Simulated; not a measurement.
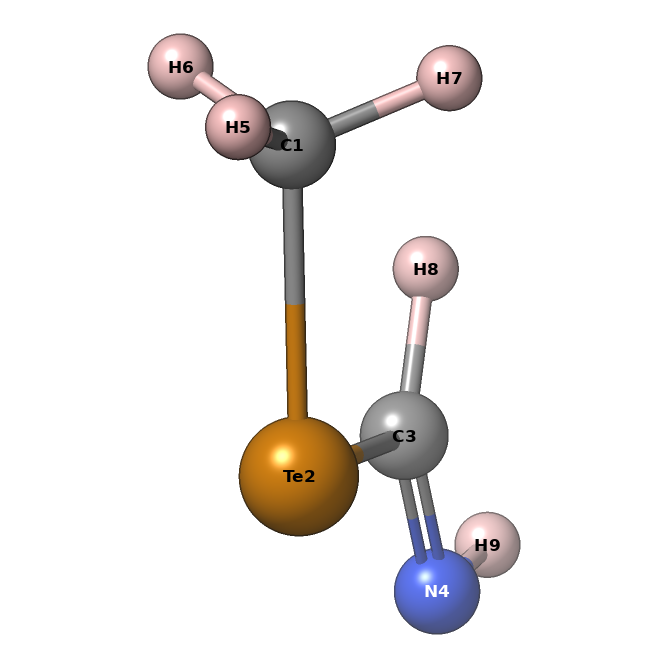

C3 lies behind Te2. The molecule seen a little off the Te2–C3 bond, Te2 in front. Distant atoms are faded towards the background colour. The computed structure is the end point of a PBE0-D4/def2-TZVP optimisation. No frequency run is at hand to confirm it as a minimum.

> What is the torsion angle C1–Te2–C3–N4? The sign is positive where the front bond must turn clockwise to cover the back bond.

180°, antiperiplanar (anti).

Timing: the PBE0-D4/def2-TZVP relaxation behind this (9 atoms in its input) took 38 s on 4 threads of Arm Neoverse V2. The host was shared with other jobs. The program was a development build.
